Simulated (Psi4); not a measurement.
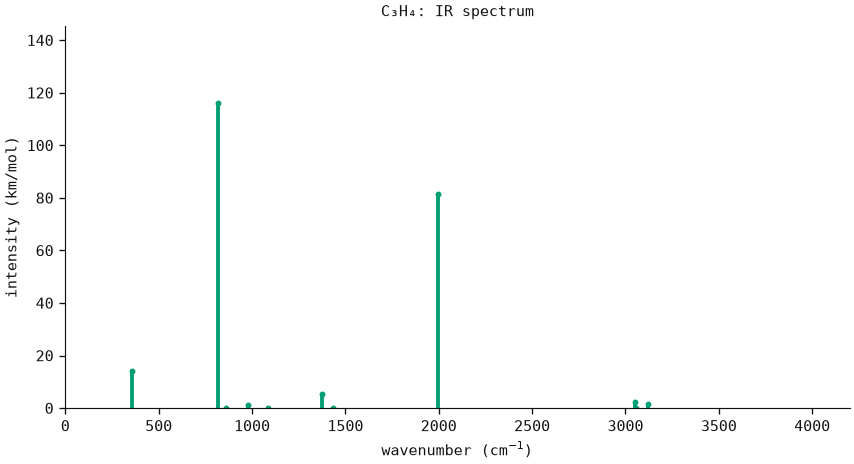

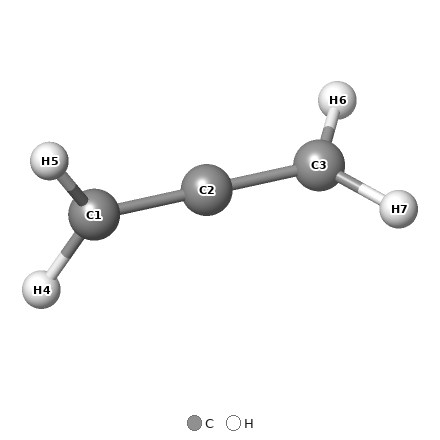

Infrared spectrum of C₃H₄, SMILES C=C=C. Unscaled harmonic wavenumbers and double-harmonic intensities, BP86/def2-TZVP (dispersion D3(BJ)) with Psi4 1.11, at a geometry relaxed at this level, isolated molecule. Modes within 2 cm⁻¹ of each other count as one line, with their intensities summed.

### Which lines are the most intense?

820.0 cm⁻¹ (116.3 km/mol), 1994.4 cm⁻¹ (81.4 km/mol) and 358.5 cm⁻¹ (14.2 km/mol).

### Which is the highest mode?

3123.1 cm⁻¹ (1.4 km/mol).

### List the modes.

```csv
cm⁻¹,km/mol
358.5 (×2),14.2
820.0 (×2),116.3
858.3,0.0
980.0 (×2),1.1
1084.5,0.0
1376.0,5.2
1431.2,0.0
1994.4,81.4
3049.6,2.2
3054.4,0.0
3123.1 (×2),1.4
```

Cost: the Psi4 run behind this (7 atoms in its input) took 5.9 min of wall time on one thread of Intel Xeon Platinum 8259CL (Skylake/Cascade Lake). Command: `psi4 -i c3h4.in -o c3h4.out -n 1`. The host was shared with other jobs.
